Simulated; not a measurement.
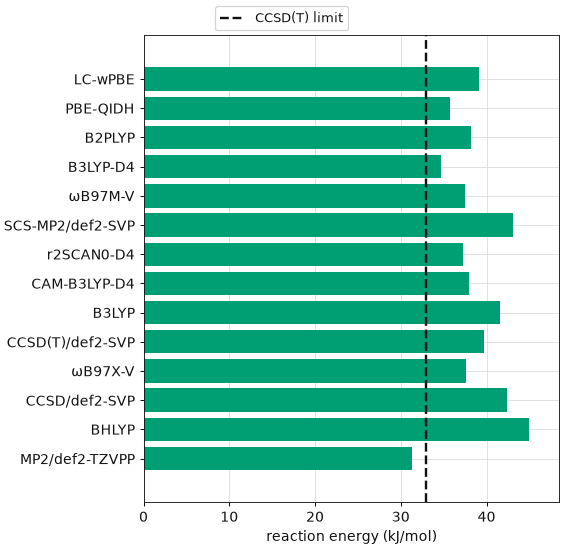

Electronic reaction energy of BH₂O₂Br (OB(O)Br) + SiH₄Te ([SiH3][TeH]) → BSiH₅TeO₂ (OB(O)[Te][SiH3]) + HBr (Br) (SMILES in brackets) at several levels (functionals in def2-TZVPP unless a basis is named), isolated molecules at PBE0-D4 triple-zeta geometries, minima by their frequencies, no zero-point or thermal terms. The line is frozen-core CCSD(T) at the basis limit (MP2 extrapolated from triple and quadruple zeta, plus CCSD(T) less MP2 in a smaller set). PBE-QIDH and B2PLYP hold a correlation term that converges slowly with the basis, so part of the distance to the limit is basis error. No dispersion term is added to LC-wPBE, PBE-QIDH, B2PLYP, B3LYP and BHLYP. The distance of SCS-MP2/def2-SVP, CCSD(T)/def2-SVP, CCSD/def2-SVP and MP2/def2-TZVPP to the limit includes basis error. Core potentials past Kr.

What range do the values span, the line included?

From 31.4 kJ/mol (MP2/def2-TZVPP) to 44.9 kJ/mol (BHLYP).

Which level comes closest to the line (CCSD(T) limit), and which misses most?

Closest MP2/def2-TZVPP (31.4 kJ/mol), against 33.0 kJ/mol; farthest BHLYP (44.9 kJ/mol).

Note: no scalar relativity up to krypton; outer-core shells are correlated without core-valence functions, which makes the correlated values less sure; spin-orbit coupling is left out, and with Te it can shift these values; one conformer of each flexible molecule.
